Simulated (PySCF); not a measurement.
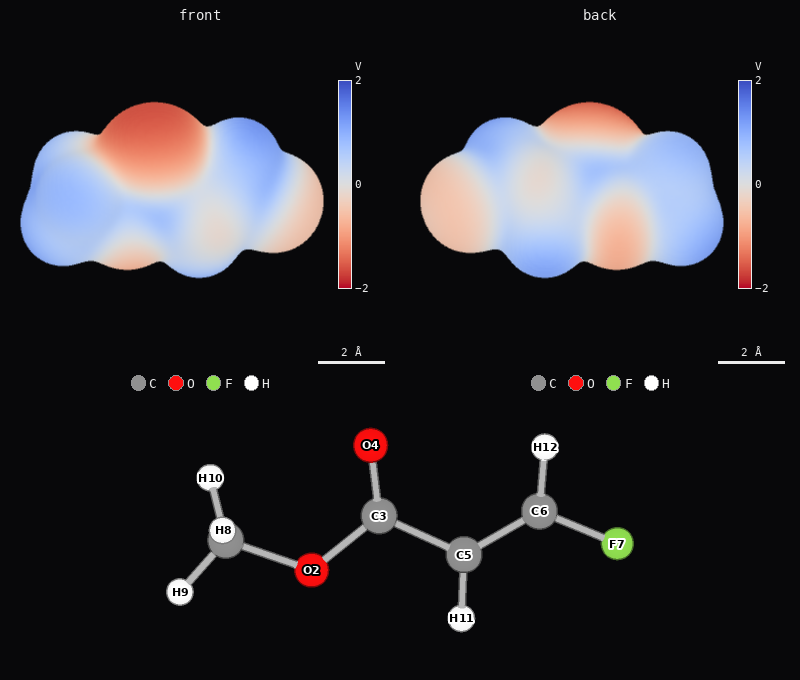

*C4H5FO2 (SMILES COC(=O)/C=C/F). The molecular electrostatic potential painted on the density surface at 0.002 e/bohr³, seen from the front and from behind; red is negative and blue positive. The bare structure is drawn below in the same view.*

Geometry: GFN2-xTB, NEB image 0 of 0 to 8.

Method: PBE0/pcSseg-1, SCF density, gas phase, non-relativistic (PySCF 2.14.0).

```csv
atom,x (Å),y (Å),z (Å)
C,2.2904,-0.0034,-0.1256
O,0.9814,-0.4627,-0.4306
C,-0.0246,0.1668,0.1875
O,0.1252,1.0762,0.9640
C,-1.3216,-0.4084,-0.2167
C,-2.4515,0.0707,0.2837
F,-3.6410,-0.4199,-0.0514
H,2.3953,1.0491,-0.3964
H,2.9703,-0.6192,-0.7084
H,2.4912,-0.1125,0.9421
H,-1.3010,-1.2222,-0.9233
H,-2.5130,0.8847,0.9931
```

> Which sites attract a positive test charge, and which a negative one?

A positive charge is drawn to the negative regions and a negative charge to the positive ones. The most negative region (about −1.6 V) lies over O4, the most positive (about +1.2 V) over H12. O4 is a likely acceptor of a hydrogen bond.

> What dipole moment does the calculation give?

Its dipole moment is 1.53 D.

Time and hardware: the PBE0/pcSseg-1 NMR shielding run behind this (12 atoms in its input) took 12 s of wall time on one thread of Intel Xeon 6975P-C, with a peak memory of 0.7 GiB. The host was shared with other jobs.
